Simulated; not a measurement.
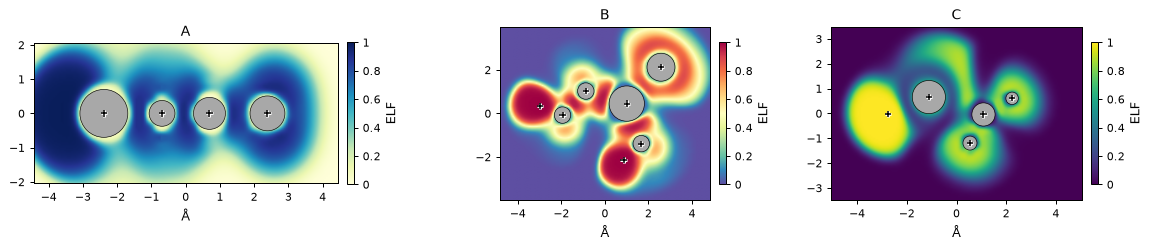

The electron localisation function of 3 systems, each on a plane through atoms (crosses mark nuclei in the plane; grey discs cover the cores).

These are results of isolated molecule in a Gaussian basis; Kohn-Sham density functional theory, functional PBE0, not measurements.

System 1: C3H8AlBr, the plane of atoms C1, C2 and Al4. Geometry: B3LYP/def2-SVP.

```xyz
13

C    -0.2940    0.1933    1.5624
C     0.2377    1.6042    1.2594
C    -2.5829    2.2862   -0.7121
Al   -0.8700    2.7518    0.1096
Br   -0.0567    4.8531   -0.3103
H    -0.4340   -0.4015    0.6440
H    -1.2704    0.2211    2.0749
H     0.3922   -0.3771    2.2117
H     0.4147    2.1610    2.1997
H     1.2393    1.5474    0.7912
H    -2.5148    2.3368   -1.8131
H    -2.9244    1.2739   -0.4405
H    -3.3696    3.0023   -0.4172
```

System 2: CBClSi (SMILES [Si]=C=BCl), a plane that holds the molecular axis. Geometry: PBE-D3(BJ)/def2-SVP.

```yaml
atoms:
  - { symbol: C, position_ang: [0.0000, 0.0000, -0.6913] }
  - { symbol: B, position_ang: [0.0000, 0.0000, 0.6940] }
  - { symbol: Cl, position_ang: [0.0000, 0.0000, 2.3872] }
  - { symbol: Si, position_ang: [0.0000, 0.0000, -2.3899] }
```

System 3: BFHInO (SMILES F[B]1[O][InH]1), the molecular plane. Geometry: PBE-D3(BJ)/def2-SVP; core potentials replace the inner electrons of In.

| atom | x (Å) | y (Å) | z (Å) |
| --- | --- | --- | --- |
| B | -2.0496 | 1.0491 | -1.7104 |
| F | -1.6946 | 1.3999 | -2.9360 |
| In | -0.9367 | -0.0269 | -0.0005 |
| O | -2.9969 | 1.0612 | -0.8593 |
| H | -1.2174 | -0.5767 | 1.6643 |

Q: Which map belongs to which system?

A: Panel A is system 2, CBClSi: the plane holds C, B, Cl and Si. C–B (1.39 Å): the ELF peaks at about 0.90 between the atoms: localised, covalent bonding. Panel B is system 1, C3H8AlBr: the plane holds C, Al, Br and H. C–C (1.54 Å): the ELF peaks at about 0.95 between the atoms (a covalent bond). Panel C is system 3, BFHInO: the plane holds B, F, In, O and H. B–O (1.27 Å): the ELF peaks at about 0.85 between the atoms, as expected for a short, strongly polar bond.

Time and hardware: 3 timed runs behind this (inputs of 4 to 13 atoms) took 10 to 16 s of wall time each, on 1 to 2 threads of Intel Xeon at 2.5 GHz (Skylake/Cascade Lake). Launch command of the longest: `dft run input.yaml --threads 1 --pin off --max-ram 2610MiB --events-out events.jsonl --progress --plain --runs-dir runs`. The hosts were shared, and the program was a development build.
